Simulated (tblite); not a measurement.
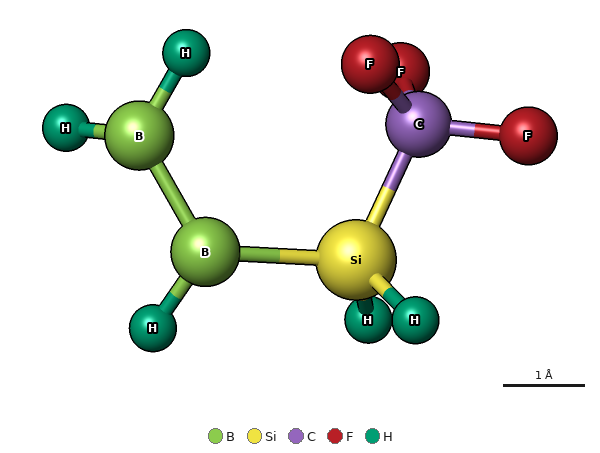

**Figure 1.** The structure as given in the input (ball-and-stick view, seen on its broad side). Bond lengths as drawn: B–B 1.67 Å, B–H 1.19 to 1.20 Å, B–Si 1.94 Å, C–F 1.37 to 1.39 Å, C–Si 1.86 Å and H–Si 1.46 to 1.49 Å.

## Run report: CH₅B₂F₃Si, geometry relaxation (part 1 of 2)

The run: geometry relaxation of CH₅B₂F₃Si, SMILES BB[SiH2]C(F)(F)F. Method and program: GFN2-xTB geometry optimisation, gas phase (tblite 0.8.0).

## Input
```
{"job": {"kind": "relax", "xc": "GFN2-xTB", "basis": "xTB"}, "charge": 0, "multiplicity": 1}
B      1.899400     0.768800    -0.574700
B      1.158600    -0.719400    -0.682600
Si    -0.617700    -1.010200     0.050600
C     -1.468800     0.597300     0.440800
F     -2.834900     0.379700     0.421900
F     -1.115900     1.120700     1.661300
F     -1.052600     1.497600    -0.529200
H      2.900100     0.836600     0.072200
H      1.242300     1.764600    -0.537800
H      1.901900    -1.652300    -0.563500
H     -1.454000    -1.680100    -0.984100
H     -0.557300    -1.904100     1.199100
```

The first line tells a small driver script what to run in tblite; the rest is the geometry in Å.

Run on 1 CPU thread, shared host.

Launched with:
```bash
OMP_NUM_THREADS=1 python <driver script> task.json out
```

## What the program printed
```
step      E/eV     max force
  0    -625.84866    2.685
  1    -626.09388    1.351
  2    -626.33286    1.250
  3    -626.42206    0.913
  4    -626.47237    0.734
  5    -626.52174    0.836
  6    -626.58856    1.039
  7    -626.63694    0.754
  8    -626.68316    0.721
  9    -626.72320    0.628
 10    -626.78323    1.043
 11    -626.86074    1.046
 12    -626.92889    0.623
 13    -626.95963    0.382
 14    -626.97557    0.351
 15    -626.98631    0.544
 16    -627.00124    0.457
 17    -627.01022    0.237
 18    -627.01539    0.148
 19    -627.01833    0.143
 20    -627.02303    0.173
 21    -627.02564    0.122
 22    -627.02719    0.094
 23    -627.02844    0.102
 24    -627.03069    0.152
 25    -627.03395    0.192
 26    -627.03718    0.136
 27    -627.03889    0.119
 28    -627.04023    0.101
 29    -627.04192    0.128
 30    -627.04340    0.127
 31    -627.04451    0.100
 32    -627.04524    0.078
 33    -627.04591    0.097
 34    -627.04679    0.127
 35    -627.04795    0.119
 36    -627.04899    0.081
 37    -627.04967    0.056
 38    -627.05012    0.052
 39    -627.05055    0.062
 40    -627.05110    0.065
 41    -627.05171    0.053
 42    -627.05216    0.046
 43    -627.05238    0.033
 44    -627.05249    0.032
 45    -627.05262    0.032
 46    -627.05285    0.046
 47    -627.05314    0.054
 48    -627.05342    0.044
 49    -627.05358    0.026
 50    -627.05366    0.021
 51    -627.05372    0.024
 52    -627.05382    0.029
 53    -627.05395    0.028
 54    -627.05412    0.037
 55    -627.05433    0.042
 56    -627.05455    0.045
 57    -627.05476    0.041
 58    -627.05491    0.028
 59    -627.05501    0.030
 60    -627.05511    0.037
 61    -627.05527    0.042
 62    -627.05552    0.052
 63    -627.05584    0.066
 64    -627.05620    0.072
 65    -627.05663    0.078
 66    -627.05726    0.094
 67    -627.05810    0.096
 68    -627.05889    0.074
 69    -627.05931    0.050
 70    -627.05919    0.059
 71    -627.05948    0.019
 72    -627.05951    0.020
 73    -627.05963    0.019
 74    -627.05969    0.015
 75    -627.05975    0.016
 76    -627.05979    0.020
 77    -627.05985    0.026
 78    -627.05991    0.028
 79    -627.05998    0.027
 80    -627.06003    0.015
 81    -627.06005    0.016
 82    -627.06007    0.017
 83    -627.06010    0.011
 84    -627.06012    0.014
 85    -627.06014    0.015
 86    -627.06016    0.013
 87    -627.06017    0.009
```

## Trajectory as extended XYZ (Å, eV, eV/Å), 39 of the 88 frames kept, from step=0 to step=87
```
12
Properties=species:S:1:pos:R:3:forces:R:3 step=0 energy=-625.84866
B     1.8994    0.7688   -0.5747   -0.6600   0.5000   0.7570
B     1.1586   -0.7194   -0.6826    1.5850  -0.0740   0.6150
Si   -0.6177   -1.0102    0.0506    1.2830  -2.1260  -1.0210
C    -1.4688    0.5973    0.4408   -0.4820   0.8020   0.4250
F    -2.8349    0.3797    0.4219    1.1200   1.2240  -0.0080
F    -1.1159    1.1207    1.6613   -0.6670  -0.0530  -1.0510
F    -1.0526    1.4976   -0.5292   -1.4970  -0.3230   1.0780
H     2.9001    0.8366    0.0722   -0.3370  -0.1110  -0.2880
H     1.2423    1.7646   -0.5378    0.7400  -0.1550  -0.5410
H     1.9019   -1.6523   -0.5635   -0.5860   0.0340  -0.6300
H    -1.4540   -1.6801   -0.9841   -0.1230   0.2290   0.2870
H    -0.5573   -1.9041    1.1991   -0.3760   0.0520   0.3770
12
Properties=species:S:1:pos:R:3:forces:R:3 step=2 energy=-626.33286
B     1.8733    0.7841   -0.5383    0.0290  -0.2650   0.3950
B     1.2268   -0.7166   -0.6530    0.1950   0.3140   0.3760
Si   -0.5650   -1.0856    0.0105    0.3500   0.0560   0.1310
C    -1.4712    0.5951    0.4481    0.5490  -1.0950  -0.2510
F    -2.7988    0.4382    0.4218   -0.4710   0.4150   0.0100
F    -1.1438    1.1268    1.6291   -0.0220   0.2460   0.4010
F    -1.1216    1.4946   -0.4882   -0.5040   0.4780  -0.1670
H     2.8846    0.8325    0.0606   -0.0440   0.0540   0.1160
H     1.2731    1.7655   -0.5658    0.0830   0.5610  -0.5150
H     1.8828   -1.6589   -0.5959    0.3780  -0.6440  -0.6050
H    -1.4630   -1.6724   -0.9745   -0.2740  -0.0900  -0.1230
H    -0.5759   -1.9039    1.2197   -0.2680  -0.0300   0.2320
12
Properties=species:S:1:pos:R:3:forces:R:3 step=5 energy=-626.52174
B     1.8582    0.7880   -0.4873    0.0430   0.1850   0.0460
B     1.2824   -0.7153   -0.6032    0.0220  -0.4410   0.1310
Si   -0.5191   -1.1252    0.0067   -0.3920   0.1930   0.2490
C    -1.4564    0.5530    0.4407   -0.4700   0.6900   0.0400
F    -2.8077    0.4879    0.4252    0.0210  -0.3850   0.1020
F    -1.1553    1.1321    1.6320    0.1810  -0.3590  -0.1150
F    -1.1923    1.5191   -0.4785    0.1670  -0.1600  -0.0630
H     2.8793    0.8393    0.0766    0.0800   0.2000   0.4040
H     1.3046    1.8083   -0.6332    0.2320  -0.0110  -0.4050
H     1.9036   -1.7087   -0.6779    0.1480   0.0600  -0.5560
H    -1.4848   -1.6741   -0.9752    0.1530   0.0220   0.1180
H    -0.6113   -1.9051    1.2480   -0.1850   0.0050   0.0490
12
Properties=species:S:1:pos:R:3:forces:R:3 step=7 energy=-626.63694
B     1.8575    0.7989   -0.4493    0.0990  -0.0200  -0.0880
B     1.3119   -0.7477   -0.5577    0.0520  -0.1250  -0.0930
Si   -0.5252   -1.1189    0.0363   -0.2240  -0.0950  -0.0920
C    -1.4753    0.5622    0.4331   -0.3530   0.5350   0.0980
F    -2.8285    0.4843    0.4369    0.2340  -0.2680   0.1260
F    -1.1423    1.1084    1.6379    0.0150  -0.2250  -0.3590
F    -1.2213    1.5321   -0.4889    0.1250  -0.2400   0.1840
H     2.8843    0.8637    0.1280   -0.1990   0.2550   0.2850
H     1.3428    1.8441   -0.7181    0.3890  -0.6250  -0.1620
H     1.9400   -1.7456   -0.7865   -0.2780   0.6240  -0.2190
H    -1.4893   -1.6765   -0.9694    0.3290   0.1230   0.2790
H    -0.6534   -1.9056    1.2717   -0.1890   0.0610   0.0390
12
Properties=species:S:1:pos:R:3:forces:R:3 step=9 energy=-626.72320
B     1.8692    0.7957   -0.4359    0.1630  -0.3890  -0.0040
B     1.3209   -0.7679   -0.5400   -0.1590   0.4480  -0.0910
Si   -0.5457   -1.1082    0.0547    0.3040  -0.1100  -0.0540
C    -1.4983    0.5831    0.4302    0.2940  -0.5520  -0.0600
F    -2.8374    0.4607    0.4521   -0.0760   0.0610   0.0740
F    -1.1303    1.0847    1.6288   -0.0570   0.1960   0.0380
F    -1.2241    1.5311   -0.4913   -0.0850   0.1180   0.0590
H     2.8746    0.8963    0.1796   -0.2630   0.1840   0.1980
H     1.3867    1.8255   -0.7777    0.2540  -0.5040  -0.1510
H     1.9470   -1.7281   -0.8625   -0.2870   0.4220  -0.0850
H    -1.4717   -1.6722   -0.9509    0.0890   0.0100   0.0550
H    -0.6899   -1.9014    1.2866   -0.1780   0.1160   0.0220
12
Properties=species:S:1:pos:R:3:forces:R:3 step=11 energy=-626.86074
B     1.9009    0.7593   -0.4042    0.2420  -0.1640   0.1440
B     1.3341   -0.7640   -0.5118   -0.3200   0.4160  -0.1690
Si   -0.5409   -1.1148    0.0787    0.5940   0.1230   0.2820
C    -1.5171    0.5767    0.4227    0.5650  -0.8760  -0.0820
F    -2.8500    0.4326    0.4866   -0.1460   0.1560  -0.0470
F    -1.1183    1.0598    1.6096   -0.0070   0.3910   0.4620
F    -1.2499    1.5367   -0.4817   -0.1870   0.1860  -0.1340
H     2.8298    0.9718    0.2922   -0.1890   0.0110   0.1550
H     1.4972    1.7421   -0.9075    0.0430  -0.2510  -0.1980
H     1.9263   -1.6553   -1.0152   -0.2550   0.1460   0.0710
H    -1.4348   -1.6641   -0.9138   -0.3030  -0.2840  -0.4390
H    -0.7762   -1.8815    1.3183   -0.0380   0.1460  -0.0440
12
Properties=species:S:1:pos:R:3:forces:R:3 step=14 energy=-626.97557
B     1.9562    0.7253   -0.3643   -0.0310   0.1200   0.1330
B     1.3178   -0.7292   -0.5119   -0.0640   0.1430   0.0000
Si   -0.5014   -1.1259    0.1076   -0.2880  -0.0320  -0.1480
C    -1.5031    0.5387    0.4251    0.0230   0.2730   0.2200
F    -2.8457    0.4100    0.5133    0.2240  -0.0840  -0.0900
F    -1.1115    1.0631    1.6128    0.0040   0.0530   0.1290
F    -1.2848    1.5333   -0.4717   -0.0290  -0.2280  -0.0550
H     2.7630    1.0460    0.4122    0.1050   0.0100   0.2120
H     1.6137    1.6115   -1.0413    0.0000   0.0700  -0.2350
H     1.8632   -1.5490   -1.1407   -0.0780  -0.2230  -0.0470
H    -1.4111   -1.6778   -0.9083   -0.0030  -0.1400  -0.1310
H    -0.8550   -1.8466    1.3411    0.1380   0.0380   0.0130
12
Properties=species:S:1:pos:R:3:forces:R:3 step=16 energy=-627.00124
B     1.9730    0.7322   -0.3464   -0.2100  -0.0230  -0.0130
B     1.3025   -0.7107   -0.5209    0.1160   0.0470   0.0610
Si   -0.5081   -1.1266    0.1080   -0.3000  -0.0610  -0.3390
C    -1.4894    0.5388    0.4414   -0.1100   0.2530   0.1180
F    -2.8299    0.3989    0.5112    0.0880  -0.1180   0.0650
F    -1.1092    1.0739    1.6310   -0.0330   0.0270  -0.0960
F    -1.2947    1.5169   -0.4766    0.1410  -0.1140   0.0290
H     2.7510    1.0620    0.4534    0.1010   0.0580   0.1470
H     1.6399    1.5783   -1.0843    0.0870   0.0870  -0.0970
H     1.8365   -1.5349   -1.1630   -0.1030  -0.1120  -0.0050
H    -1.4101   -1.6962   -0.9243    0.0910  -0.0060   0.0680
H    -0.8603   -1.8334    1.3444    0.1330  -0.0380   0.0620
12
Properties=species:S:1:pos:R:3:forces:R:3 step=18 energy=-627.01539
B     1.9662    0.7401   -0.3428   -0.0430  -0.0240   0.0590
B     1.2997   -0.7047   -0.5243   -0.0300  -0.0290   0.0840
Si   -0.5270   -1.1256    0.0907    0.0610   0.0140  -0.0420
C    -1.4858    0.5480    0.4527   -0.0060  -0.1030  -0.0550
F    -2.8218    0.3913    0.5104   -0.0850  -0.0250   0.1190
F    -1.1106    1.0835    1.6378   -0.0310   0.0900  -0.0630
F    -1.2867    1.5067   -0.4804    0.1210   0.0560   0.0280
H     2.7564    1.0616    0.4623   -0.0780   0.0230  -0.0080
H     1.6410    1.5832   -1.0902    0.1070   0.0740  -0.0430
H     1.8252   -1.5464   -1.1537   -0.0810  -0.0400   0.0040
H    -1.4113   -1.7055   -0.9329   -0.0550  -0.0330  -0.0330
H    -0.8441   -1.8329    1.3442    0.1200  -0.0020  -0.0510
12
Properties=species:S:1:pos:R:3:forces:R:3 step=21 energy=-627.02564
B     1.9586    0.7442   -0.3315    0.0340   0.0240  -0.0550
B     1.2941   -0.7010   -0.5175   -0.0330  -0.0170  -0.0100
Si   -0.5329   -1.1270    0.0734    0.0380   0.0190   0.1130
C    -1.4848    0.5446    0.4571   -0.0160  -0.0060  -0.0210
F    -2.8213    0.3816    0.5266   -0.0080   0.0610  -0.0070
F    -1.1156    1.1019    1.6332    0.0250  -0.0290  -0.0060
F    -1.2701    1.5015   -0.4772   -0.0530  -0.0120  -0.0130
H     2.7429    1.0711    0.4790   -0.1130   0.0140  -0.0140
H     1.6695    1.5816   -1.1091    0.0960  -0.0320   0.0680
H     1.7977   -1.5509   -1.1546   -0.0010   0.0030   0.0240
H    -1.4175   -1.7186   -0.9433   -0.0580  -0.0010  -0.0080
H    -0.8194   -1.8297    1.3379    0.0890  -0.0250  -0.0710
12
Properties=species:S:1:pos:R:3:forces:R:3 step=23 energy=-627.02844
B     1.9589    0.7431   -0.3318    0.0110  -0.0230  -0.0360
B     1.2902   -0.6998   -0.5156    0.0200   0.0080  -0.0400
Si   -0.5313   -1.1264    0.0745   -0.0650   0.0090  -0.0350
C    -1.4862    0.5424    0.4561   -0.0150   0.0520   0.0270
F    -2.8227    0.3824    0.5318    0.0050   0.0590  -0.0420
F    -1.1155    1.1048    1.6298    0.0410  -0.0540   0.0230
F    -1.2679    1.5001   -0.4765   -0.0850  -0.0320  -0.0470
H     2.7309    1.0758    0.4834   -0.0500   0.0140   0.0450
H     1.6846    1.5782   -1.1112    0.0550   0.0210  -0.0030
H     1.7895   -1.5496   -1.1545    0.0210  -0.0150   0.0170
H    -1.4215   -1.7208   -0.9445    0.0030   0.0380   0.0610
H    -0.8080   -1.8309    1.3323    0.0570  -0.0760   0.0300
12
Properties=species:S:1:pos:R:3:forces:R:3 step=25 energy=-627.03395
B     1.9626    0.7398   -0.3342   -0.0160  -0.0350   0.0160
B     1.2851   -0.6981   -0.5154    0.0400   0.0260  -0.0910
Si   -0.5344   -1.1234    0.0757   -0.0750  -0.0040  -0.1770
C    -1.4906    0.5425    0.4568   -0.0060   0.0270   0.0300
F    -2.8264    0.3910    0.5384   -0.0360   0.0290  -0.0150
F    -1.1091    1.1037    1.6272    0.0340  -0.0200   0.0270
F    -1.2765    1.4944   -0.4815   -0.0450   0.0040  -0.0490
H     2.6988    1.0892    0.5029    0.0240  -0.0140   0.1030
H     1.7265    1.5727   -1.1222   -0.0060   0.0630  -0.0930
H     1.7760   -1.5489   -1.1591    0.0420  -0.0320   0.0340
H    -1.4301   -1.7219   -0.9404    0.0320   0.0560   0.0960
H    -0.7808   -1.8416    1.3258    0.0120  -0.0980   0.1190
12
Properties=species:S:1:pos:R:3:forces:R:3 step=27 energy=-627.03889
B     1.9643    0.7395   -0.3358   -0.0070   0.0200   0.0180
B     1.2821   -0.6963   -0.5207   -0.0110   0.0500  -0.1070
Si   -0.5422   -1.1205    0.0688    0.0350  -0.0240  -0.0390
C    -1.4960    0.5447    0.4595   -0.0150  -0.0300  -0.0190
F    -2.8323    0.4041    0.5448   -0.0490  -0.0030   0.0480
F    -1.1003    1.1025    1.6265    0.0030   0.0210  -0.0250
F    -1.2893    1.4875   -0.4904    0.0190   0.0360   0.0080
H     2.6637    1.1013    0.5292    0.0200  -0.0580   0.0880
H     1.7737    1.5734   -1.1380   -0.0320   0.0090  -0.0740
H     1.7641   -1.5554   -1.1596    0.0710  -0.0320   0.0480
H    -1.4419   -1.7219   -0.9330   -0.0250   0.0190   0.0350
H    -0.7446   -1.8596    1.3227   -0.0070  -0.0100   0.0200
12
Properties=species:S:1:pos:R:3:forces:R:3 step=30 energy=-627.04340
B     1.9607    0.7464   -0.3390    0.0080   0.0240  -0.0300
B     1.2807   -0.6909   -0.5409   -0.0210   0.0020   0.0050
Si   -0.5424   -1.1216    0.0605    0.0430   0.0250   0.1000
C    -1.5018    0.5454    0.4583   -0.0050  -0.0190  -0.0200
F    -2.8403    0.4148    0.5507    0.0350  -0.0170   0.0400
F    -1.0957    1.1031    1.6225   -0.0140   0.0090  -0.0420
F    -1.2943    1.4884   -0.4942    0.0070  -0.0120   0.0420
H     2.6535    1.0903    0.5440   -0.0570  -0.0600  -0.0020
H     1.7813    1.5853   -1.1434    0.0070  -0.0250   0.0110
H     1.7764   -1.5717   -1.1404    0.0540   0.0230   0.0220
H    -1.4554   -1.7178   -0.9251   -0.0600  -0.0290  -0.0260
H    -0.7215   -1.8724    1.3208    0.0030   0.0790  -0.0990
12
Properties=species:S:1:pos:R:3:forces:R:3 step=32 energy=-627.04524
B     1.9591    0.7487   -0.3429   -0.0090  -0.0010  -0.0250
B     1.2773   -0.6869   -0.5505    0.0180  -0.0250   0.0440
Si   -0.5409   -1.1200    0.0593   -0.0320   0.0250  -0.0330
C    -1.5050    0.5442    0.4567    0.0230   0.0080   0.0200
F    -2.8429    0.4182    0.5574    0.0350  -0.0250   0.0040
F    -1.0942    1.1050    1.6173    0.0070   0.0010   0.0160
F    -1.2942    1.4878   -0.4937   -0.0250  -0.0180  -0.0050
H     2.6425    1.0819    0.5519   -0.0590  -0.0480  -0.0170
H     1.7880    1.5894   -1.1455    0.0200   0.0050   0.0040
H     1.7834   -1.5769   -1.1277    0.0390   0.0350   0.0030
H    -1.4653   -1.7172   -0.9217   -0.0060  -0.0080   0.0170
H    -0.7067   -1.8749    1.3135   -0.0120   0.0500  -0.0280
12
Properties=species:S:1:pos:R:3:forces:R:3 step=34 energy=-627.04679
B     1.9580    0.7494   -0.3478   -0.0380  -0.0200  -0.0100
B     1.2745   -0.6850   -0.5537    0.0290  -0.0220   0.0190
Si   -0.5428   -1.1160    0.0553   -0.0300  -0.0030  -0.1230
C    -1.5061    0.5435    0.4575    0.0240   0.0250   0.0320
F    -2.8427    0.4195    0.5653    0.0010  -0.0340  -0.0060
F    -1.0910    1.1073    1.6143    0.0270   0.0080   0.0510
F    -1.2976    1.4845   -0.4949   -0.0300   0.0080  -0.0360
H     2.6213    1.0752    0.5626   -0.0230  -0.0250   0.0030
H     1.8057    1.5906   -1.1513    0.0190   0.0270  -0.0150
H     1.7880   -1.5771   -1.1200    0.0350   0.0160   0.0010
H    -1.4753   -1.7185   -0.9174    0.0170   0.0090   0.0300
H    -0.6908   -1.8740    1.3042   -0.0320   0.0100   0.0540
12
Properties=species:S:1:pos:R:3:forces:R:3 step=37 energy=-627.04967
B     1.9501    0.7517   -0.3583   -0.0320  -0.0120   0.0010
B     1.2766   -0.6864   -0.5595   -0.0090  -0.0160  -0.0530
Si   -0.5451   -1.1108    0.0390    0.0240  -0.0300   0.0030
C    -1.5047    0.5451    0.4612    0.0040   0.0160  -0.0090
F    -2.8403    0.4160    0.5782    0.0020  -0.0350   0.0140
F    -1.0827    1.1107    1.6146    0.0240   0.0090   0.0010
F    -1.3104    1.4826   -0.4985   -0.0110   0.0350   0.0020
H     2.5867    1.0525    0.5786    0.0020   0.0350   0.0020
H     1.8290    1.5982   -1.1620    0.0300   0.0130   0.0220
H     1.8132   -1.5763   -1.1065    0.0090  -0.0170   0.0130
H    -1.4932   -1.7194   -0.9070   -0.0150  -0.0080  -0.0410
H    -0.6783   -1.8645    1.2941   -0.0280   0.0090   0.0460
12
Properties=species:S:1:pos:R:3:forces:R:3 step=39 energy=-627.05055
B     1.9457    0.7517   -0.3594    0.0060   0.0050  -0.0030
B     1.2793   -0.6894   -0.5628   -0.0230  -0.0020  -0.0340
Si   -0.5429   -1.1131    0.0362   -0.0140  -0.0080   0.0600
C    -1.5028    0.5466    0.4610    0.0110  -0.0110  -0.0200
F    -2.8384    0.4106    0.5799    0.0320  -0.0190   0.0170
F    -1.0803    1.1111    1.6158    0.0090  -0.0020  -0.0350
F    -1.3141    1.4868   -0.4979   -0.0120   0.0170   0.0280
H     2.5871    1.0479    0.5773   -0.0210   0.0330  -0.0150
H     1.8268    1.6014   -1.1611    0.0260  -0.0010   0.0370
H     1.8237   -1.5765   -1.1054    0.0020  -0.0270   0.0070
H    -1.4948   -1.7193   -0.9079   -0.0060  -0.0070  -0.0390
H    -0.6881   -1.8584    1.2984   -0.0080   0.0240  -0.0040
12
Properties=species:S:1:pos:R:3:forces:R:3 step=41 energy=-627.05171
B     1.9404    0.7509   -0.3614    0.0360   0.0110   0.0000
B     1.2783   -0.6923   -0.5708   -0.0160   0.0160   0.0060
Si   -0.5431   -1.1160    0.0339   -0.0470   0.0120   0.0220
C    -1.5003    0.5479    0.4599    0.0190  -0.0310  -0.0130
F    -2.8345    0.4029    0.5868    0.0310  -0.0010   0.0120
F    -1.0741    1.1127    1.6136    0.0070  -0.0130  -0.0350
F    -1.3213    1.4921   -0.4965   -0.0150  -0.0030   0.0210
H     2.5746    1.0482    0.5808   -0.0350   0.0050  -0.0130
H     1.8400    1.6046   -1.1605    0.0010  -0.0020   0.0160
H     1.8329   -1.5796   -1.1028   -0.0120  -0.0270   0.0030
H    -1.5002   -1.7204   -0.9113    0.0310   0.0120   0.0050
H    -0.6916   -1.8516    1.3023   -0.0010   0.0210  -0.0240
12
Properties=species:S:1:pos:R:3:forces:R:3 step=43 energy=-627.05238
B     1.9394    0.7502   -0.3644    0.0140   0.0040   0.0010
B     1.2744   -0.6917   -0.5771    0.0060   0.0110   0.0130
Si   -0.5468   -1.1157    0.0306    0.0000   0.0130  -0.0250
C    -1.4987    0.5472    0.4595    0.0030  -0.0080  -0.0040
F    -2.8311    0.3991    0.5957   -0.0020  -0.0030   0.0110
F    -1.0673    1.1141    1.6095    0.0220  -0.0150  -0.0050
F    -1.3287    1.4929   -0.4963   -0.0100  -0.0020  -0.0070
H     2.5519    1.0499    0.5902   -0.0110  -0.0070   0.0090
H     1.8629    1.6045   -1.1639   -0.0140   0.0090  -0.0100
H     1.8351   -1.5818   -1.0992   -0.0240  -0.0190   0.0100
H    -1.5063   -1.7213   -0.9112    0.0280   0.0120   0.0120
H    -0.6835   -1.8481    1.3003   -0.0120   0.0050  -0.0020
```

Cost: the GFN2-xTB geometry optimisation behind this (12 atoms in its input) needed 0.76 s of wall time on one thread of Arm Neoverse N1, with a peak memory of 0.18 GiB. The machine was shared, so the time is rough.
